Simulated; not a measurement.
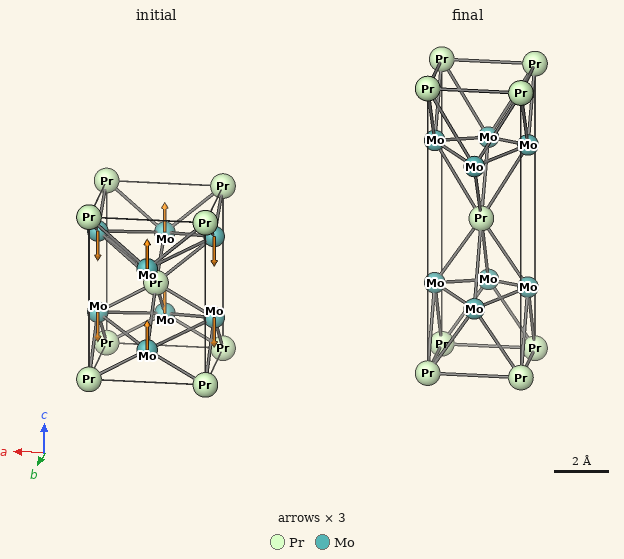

The structure of a crystal of PrMo2 (a generated structure, set up in P4_2/nmc) (coarse preliminary run) before (left) and after (right) a relaxation, at one scale. The orange arrows give the displacements (the part carried along by the change of the cell is left out), 3 times their true length.

A ball-and-stick model of the cell of the calculation, seen from a free direction.

Level of theory: DFT PBE, scalar-relativistic, plane waves, PAW; 4f electrons in the core of a trivalent norm-conserving potential. Set-up: plane-wave cutoff 660 eV; k-point mesh 4 × 4 × 4; occupations gaussian; smearing width 0.1 eV; no spin polarisation; cell and atoms relaxed; force threshold 0.04 eV/Å; at most 70 steps.

What changed between the two?

Answer. The largest moves relative to the cell, 0.40 Å, are those of Mo atoms. Pr stays in place. The volume changes by +12.5 %, with a = b 4.441 → 3.556 Å (−19.9 %), c 6.445 → 11.311 Å (+75.5 %). Near-neighbour distances that change, for instance: Pr–Pr 4.441 → 3.556 Å, Mo–Mo 3.210 → 2.541 Å, Mo–Pr 2.562 → 3.188 Å, Mo–Pr 2.952 → 3.496 Å. The space group stays P4_2/nmc (No. 137). After 22 accepted moves (26 points after the start) the energy has fallen by 8.864 eV per cell of the calculation. Largest force component: 1.8 eV/Å at the start, 0.014 eV/Å at the end. Pressure: 9.24 GPa at the start and 0.02 GPa at the end. The line search rejected the trial steps at points 15, 23 of the run, counted from 0. The SCF was repeated twice at an unchanged geometry on a basis and grid sized afresh for the cell, which shifted the energy by 0.925 eV per cell of the calculation at most. The run took 6.7 min on 1 thread of Intel(R) Xeon(R) Processor @ 2.70GHz, on a shared host, peak memory 0.55 GiB.
